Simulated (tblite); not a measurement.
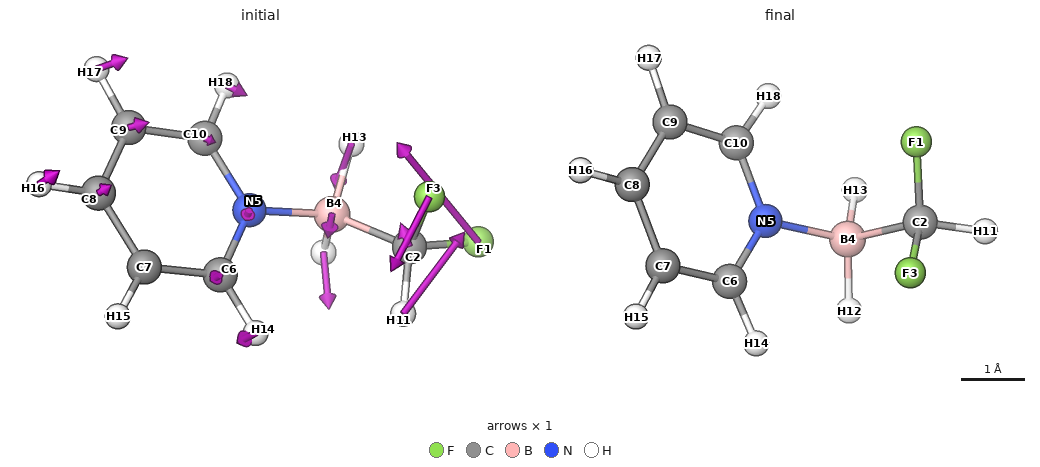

The structure of C6H8BF2N before (left) and after (right) a relaxation, at one scale. The purple arrows give the displacements, at their true length.

A ball-and-stick model, seen at a tilt.

Theory: tblite 0.8.0, GFN2-xTB geometry optimisation, gas phase. 

Summarise the run.

F1 moves most after the best rigid fit: 2.49 Å. By element the largest moves are F 2.49 Å, H 1.73 Å, B 0.48 Å, C 0.42 Å, N 0.30 Å. Among the contacts that change: C2–B4 1.579 → 1.646 Å, B4–H13 1.228 → 1.185 Å, B4–N5 1.527 → 1.557 Å, B4–H12 1.208 → 1.186 Å. Bond angles that change, for instance: C2–B4–N5 114.7° → 102.0°, H12–B4–H13 102.2° → 114.8°, F3–C2–H11 114.3° → 106.4°. Groups turn about C2–B4 by about 120°, B4–N5 by about 45°. Over 199 geometry steps the energy falls by 0.631 eV. Cost: 2.4 s on 1 thread of Arm Neoverse N1, with other jobs on the host.
